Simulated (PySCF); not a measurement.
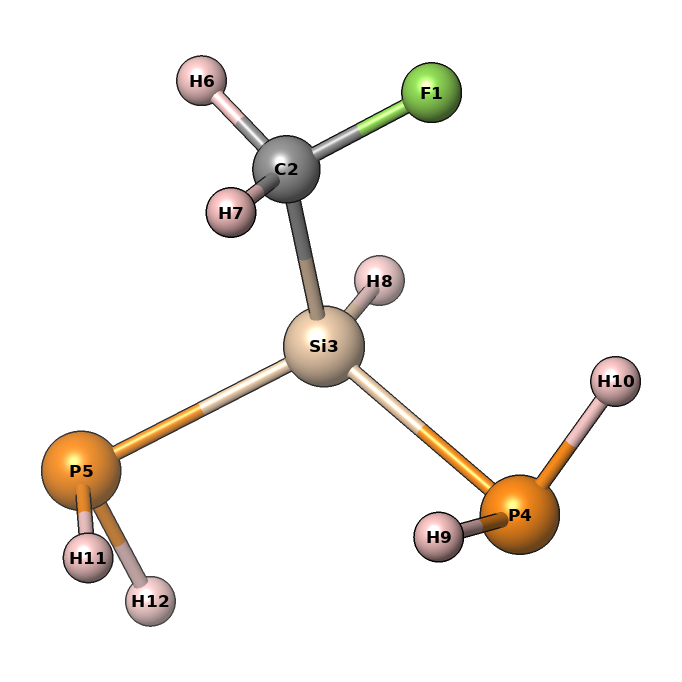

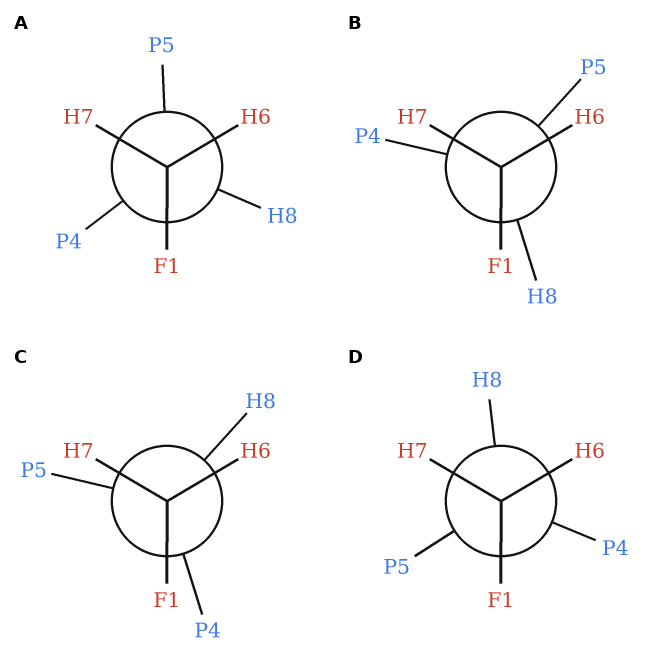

Distant atoms are faded towards the background colour. Bonds that would overlap in a projection are set slightly apart. The computed structure is the end point of a PBE0-D3(BJ)/def2-SVP optimisation. No frequency run is at hand to confirm it as a minimum.

### Which Newman projection shows the view along C2–Si3, with C2 in front?

A. The torsion angle F1–C2–Si3–P4 is 53°, synclinal (gauche).

Cost: the PBE0-D3(BJ)/def2-SVP geometry optimisation behind this (12 atoms in its input) took 42 s of wall time on one thread of Arm Neoverse V1, with a peak memory of 0.49 GiB. The host was shared with other jobs, which can slow a run.
